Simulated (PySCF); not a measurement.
Run report: Si3H2O6 (charge +1), geometry relaxation

Si3H2O6 (hydroxylated trisilicon oxide cation), charge +1, multiplicity 2, computed with PBE0-D3(BJ)/def2-SVP geometry optimisation, gas phase (PySCF 2.14.0).

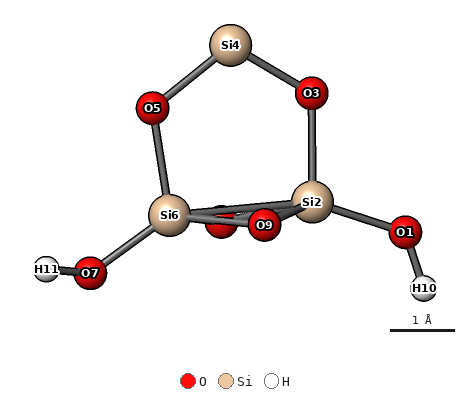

The input geometry (ball-and-stick view, seen at a tilt; atoms are numbered from 1 in the order of the input). Bond lengths as drawn: H–O 0.93 to 0.98 Å, O–Si 1.53 to 1.71 Å and Si–Si 2.35 Å.

Input file
```
{"job": {"xc": "PBE0", "basis": "def2-SVP", "d3": "d3bj", "grid": 1, "shake": 0.01, "kind": "geom"}, "charge": 1, "multiplicity": 2}
O      2.660840    -0.845830    -0.017250
Si     1.199050    -0.209550    -0.098080
O      1.370000     1.462300    -0.375420
Si     0.125570     2.351570    -0.482610
O     -1.252300     1.531260    -0.319550
Si    -1.150050    -0.152360    -0.067000
O     -2.499160    -0.921810    -0.052040
O      0.016180    -0.589350    -1.182740
O      0.041080    -0.225680     1.116810
H      2.867550    -1.744490     0.117880
H     -3.340640    -0.681880     0.384250
```

The first line tells a small driver script what to run in PySCF; the rest is the geometry in Å.

Run on 1 CPU thread, shared host.

Launch command:
```bash
OMP_NUM_THREADS=1 python <driver script> task.json out
```

Output
```
step   0  E = -1319.62917443  max force = 0.059966
step   1  E = -1319.63792699  max force = 0.011743
step   2  E = -1319.63836272  max force = 0.005229
step   3  E = -1319.63848843  max force = 0.002106
step   4  E = -1319.63852105  max force = 0.001423
step   5  E = -1319.63854448  max force = 0.000853
step   6  E = -1319.63855252  max force = 0.000519
step   7  E = -1319.63855844  max force = 0.000440
optimisation converged
```

Trajectory as extended XYZ (Å, eV, eV/Å), 8 frames, from step=0 to step=7
```
11
Properties=species:S:1:pos:R:3:forces:R:3 step=0 energy=-35908.93887
O     2.6608   -0.8458   -0.0173   -0.8090   2.0779  -0.3033
Si    1.1990   -0.2095   -0.0981    0.5709  -0.8460   0.5893
O     1.3700    1.4623   -0.3754    3.0836  -0.7353   0.0957
Si    0.1256    2.3516   -0.4826   -2.6074   1.4839  -0.1708
O    -1.2523    1.5313   -0.3196   -0.4992   0.9316  -0.1024
Si   -1.1501   -0.1524   -0.0670    1.5501   0.0784   0.0832
O    -2.4992   -0.9218   -0.0520   -2.0144  -0.3898   0.4696
O     0.0162   -0.5894   -1.1827   -0.3308  -0.4792  -1.2186
O     0.0411   -0.2257    1.1168    0.0316  -0.0145   0.6367
H     2.8676   -1.7445    0.1179    0.4250  -1.8657   0.2836
H    -3.3406   -0.6819    0.3842    0.5996  -0.2413  -0.3630
11
Properties=species:S:1:pos:R:3:forces:R:3 step=1 energy=-35909.17704
O     2.6472   -0.9277    0.0989    0.1164  -0.6038   0.0849
Si    1.2159   -0.2584   -0.0402   -0.0708   0.1336  -0.1458
O     1.4733    1.4308   -0.3474   -0.1537   0.0726   0.0281
Si    0.1467    2.3401   -0.4769    0.3615  -0.0884  -0.0106
O    -1.2556    1.5728   -0.3640   -0.1037  -0.5015   0.0705
Si   -1.1275   -0.1731   -0.0810   -0.2456   0.4354  -0.0555
O    -2.5587   -0.8560   -0.0318    0.2280  -0.0741   0.0276
O     0.0308   -0.6505   -1.1867    0.2194   0.0190   0.0651
O     0.0182   -0.2230    1.1471    0.0021  -0.0431  -0.0021
H     2.8397   -1.8721    0.2556   -0.1360   0.5832  -0.0955
H    -3.4017   -0.4053    0.0563   -0.2176   0.0671   0.0333
11
Properties=species:S:1:pos:R:3:forces:R:3 step=2 energy=-35909.18889
O     2.6454   -0.9302    0.0951    0.0220  -0.1162   0.0067
Si    1.2173   -0.2545   -0.0428   -0.0903   0.0234  -0.0662
O     1.4795    1.4321   -0.3438   -0.0603   0.0612   0.0194
Si    0.1535    2.3343   -0.4789    0.1356  -0.0318  -0.0117
O    -1.2524    1.5654   -0.3634   -0.0182  -0.2484   0.0301
Si   -1.1290   -0.1686   -0.0811   -0.1705   0.2689  -0.0428
O    -2.5580   -0.8553   -0.0272    0.0239   0.0188   0.0397
O     0.0345   -0.6432   -1.1872    0.1391   0.0027   0.0063
O     0.0192   -0.2227    1.1446    0.0258  -0.0331   0.0247
H     2.8283   -1.8666    0.2490   -0.0205   0.0911  -0.0134
H    -3.4102   -0.4132    0.0657    0.0135  -0.0364   0.0071
11
Properties=species:S:1:pos:R:3:forces:R:3 step=3 energy=-35909.19232
O     2.6418   -0.9345    0.0893   -0.0180   0.1055  -0.0281
Si    1.2172   -0.2503   -0.0466   -0.0520  -0.0637   0.0089
O     1.4837    1.4363   -0.3391    0.0097   0.0372   0.0090
Si    0.1582    2.3325   -0.4819   -0.0108   0.0095  -0.0106
O    -1.2496    1.5613   -0.3634    0.0190  -0.0271   0.0011
Si   -1.1304   -0.1613   -0.0810   -0.0611   0.0890  -0.0290
O    -2.5549   -0.8554   -0.0202    0.0154   0.0033   0.0277
O     0.0370   -0.6332   -1.1900    0.0410   0.0009  -0.0152
O     0.0210   -0.2223    1.1427    0.0172  -0.0186   0.0143
H     2.8173   -1.8686    0.2412    0.0207  -0.1083   0.0188
H    -3.4131   -0.4268    0.0790    0.0189  -0.0276   0.0032
11
Properties=species:S:1:pos:R:3:forces:R:3 step=4 energy=-35909.19320
O     2.6395   -0.9367    0.0840   -0.0061   0.0732  -0.0229
Si    1.2163   -0.2489   -0.0492   -0.0200  -0.0654   0.0312
O     1.4851    1.4394   -0.3364    0.0178   0.0196   0.0032
Si    0.1599    2.3344   -0.4835   -0.0326   0.0094  -0.0062
O    -1.2482    1.5627   -0.3625    0.0171   0.0331  -0.0033
Si   -1.1310   -0.1564   -0.0808   -0.0124   0.0204  -0.0242
O    -2.5516   -0.8568   -0.0148    0.0110  -0.0016   0.0186
O     0.0369   -0.6266   -1.1929   -0.0027   0.0050  -0.0113
O     0.0225   -0.2229    1.1417    0.0041  -0.0090   0.0012
H     2.8125   -1.8723    0.2351    0.0115  -0.0663   0.0116
H    -3.4138   -0.4383    0.0892    0.0123  -0.0184   0.0022
11
Properties=species:S:1:pos:R:3:forces:R:3 step=5 energy=-35909.19384
O     2.6376   -0.9382    0.0749    0.0091   0.0029  -0.0125
Si    1.2149   -0.2482   -0.0532    0.0137  -0.0320   0.0366
O     1.4859    1.4429   -0.3340    0.0064   0.0003  -0.0023
Si    0.1611    2.3380   -0.4840   -0.0190  -0.0002   0.0006
O    -1.2474    1.5672   -0.3590    0.0026   0.0439   0.0000
Si   -1.1316   -0.1506   -0.0799    0.0210  -0.0228  -0.0197
O    -2.5467   -0.8599   -0.0069    0.0094  -0.0036   0.0057
O     0.0346   -0.6179   -1.1971   -0.0312   0.0085  -0.0022
O     0.0246   -0.2249    1.1401   -0.0065   0.0008  -0.0083
H     2.8090   -1.8757    0.2248   -0.0024   0.0070  -0.0004
H    -3.4139   -0.4550    0.1040   -0.0030  -0.0046   0.0023
11
Properties=species:S:1:pos:R:3:forces:R:3 step=6 energy=-35909.19406
O     2.6380   -0.9373    0.0671    0.0085  -0.0189  -0.0096
Si    1.2144   -0.2482   -0.0562    0.0203  -0.0035   0.0267
O     1.4852    1.4445   -0.3338   -0.0038  -0.0054  -0.0029
Si    0.1603    2.3401   -0.4823   -0.0013  -0.0042   0.0036
O    -1.2484    1.5702   -0.3540   -0.0056   0.0209   0.0037
Si   -1.1318   -0.1485   -0.0787    0.0191  -0.0219  -0.0150
O    -2.5439   -0.8629   -0.0017    0.0043  -0.0007  -0.0002
O     0.0318   -0.6129   -1.1996   -0.0262   0.0064   0.0008
O     0.0265   -0.2270    1.1390   -0.0047   0.0023  -0.0061
H     2.8097   -1.8752    0.2163   -0.0046   0.0248  -0.0032
H    -3.4137   -0.4650    0.1137   -0.0060   0.0002   0.0022
11
Properties=species:S:1:pos:R:3:forces:R:3 step=7 energy=-35909.19422
O     2.6398   -0.9342    0.0550    0.0018  -0.0206  -0.0097
Si    1.2143   -0.2476   -0.0607    0.0135   0.0226   0.0105
O     1.4829    1.4466   -0.3347   -0.0099  -0.0069  -0.0013
Si    0.1571    2.3419   -0.4776    0.0124  -0.0035   0.0052
O    -1.2512    1.5724   -0.3450   -0.0091  -0.0082   0.0060
Si   -1.1319   -0.1480   -0.0764    0.0059  -0.0117  -0.0057
O    -2.5410   -0.8674    0.0049   -0.0031   0.0036  -0.0046
O     0.0278   -0.6073   -1.2026   -0.0082   0.0014   0.0010
O     0.0300   -0.2306    1.1375    0.0018   0.0008  -0.0009
H     2.8133   -1.8719    0.2032   -0.0021   0.0200  -0.0024
H    -3.4130   -0.4764    0.1261   -0.0030   0.0024   0.0018
```

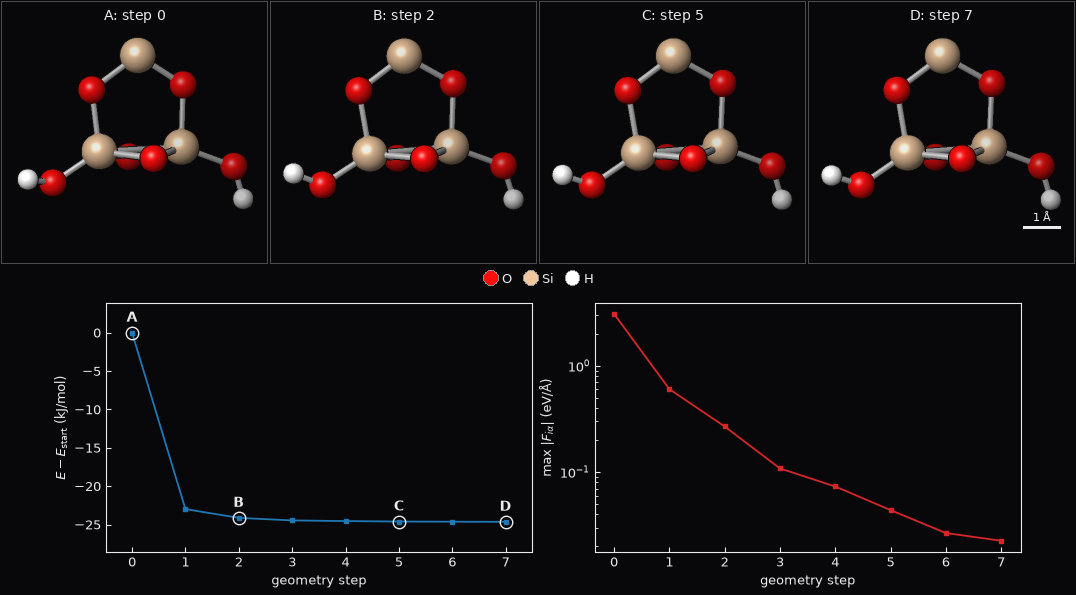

Frames of the relaxation (ball-and-stick view, seen at a tilt) above the curves, on which the letters mark them (steps are counted from 0).

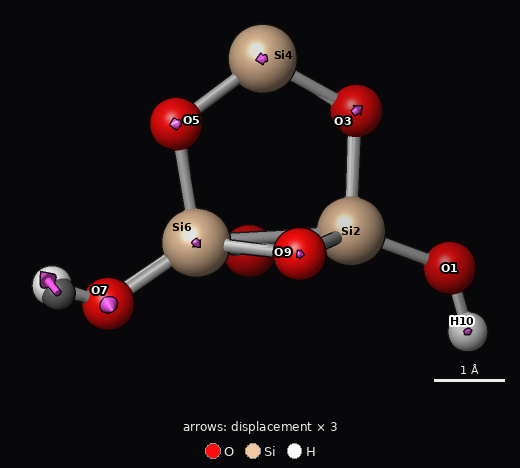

Start (faint) and end (solid) with the displacements as pink arrows, magnified 3 times (ball-and-stick view, seen at a tilt). The two geometries are laid on each other by the best rigid fit. The atom that moves furthest after the best rigid fit is H11 (0.18 Å). Largest moves by element: H 0.18 Å, O 0.14 Å, Si 0.06 Å. Distances before and after: O3–Si4 1.533 → 1.606 Å, O5–Si6 1.706 → 1.745 Å, Si2–O8 1.649 → 1.686 Å, Si2–O3 1.703 → 1.737 Å. Among the angles that change: Si2–O3–Si4 119.9° → 115.5°, O3–Si4–O5 113.1° → 116.6°, O5–Si6–O7 116.0° → 113.2°. Over 7 geometry steps the energy falls by 24.6 kJ/mol. Largest force component: 3.1 eV/Å at the start, 0.023 eV/Å at the end. (Atoms are counted from 1 in the order of the input.)

Summary

```json
{"quantity": "outcome", "value": "converged"}
{"quantity": "total energy", "value": "−1319.638558 hartree"}
{"quantity": "⟨S²⟩", "value": "0.753"}
{"quantity": "point group", "value": "C1"}
{"quantity": "wall time", "value": "2.7 min"}
{"quantity": "peak memory", "value": "0.61 GiB"}
```

Hardware used: one thread of Arm Neoverse V1. The machine was shared with other jobs.
